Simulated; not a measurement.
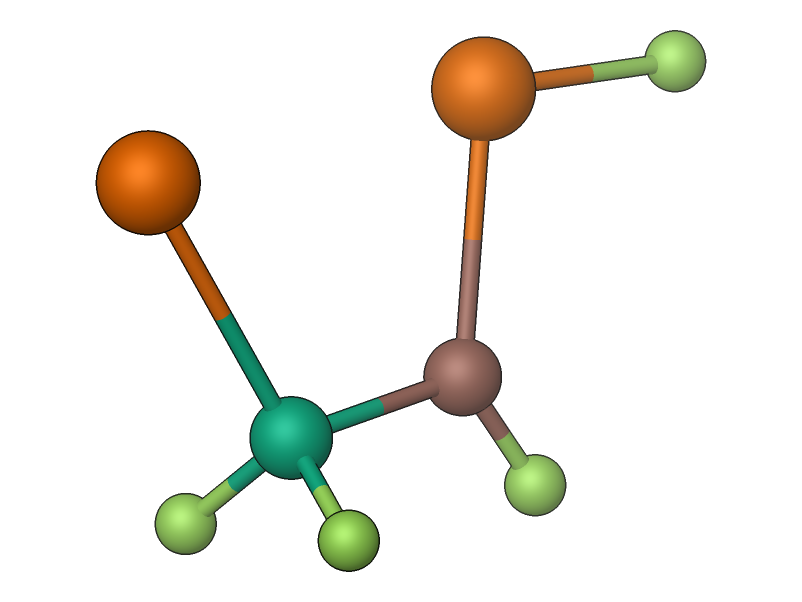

The picture shows a molecular structure as a ball-and-stick model. Every bond is drawn as one stick, whatever its order. Colours: carbon teal, oxygen brown, aluminium orange, hydrogen green.

The computed structure is the end point of a PBE-D4/def2-SVP optimisation. No frequency run is at hand to confirm it as a minimum.

What is the molecular formula?

Answer. CH₄Al₂O, 8 atoms: 1 carbon, 4 hydrogen, 2 aluminium and 1 oxygen.

Count the bonded pairs by element.

Answer. 2 C–H, 1 C–O, 1 Al–O, 1 C–Al, 1 O–H, 1 Al–H. Sticks follow a distance rule.

Run time: the calculation behind this (8 atoms in its input) took 25 s on 2 threads of Arm Neoverse V2. The host was shared with other jobs. The program was a development build.
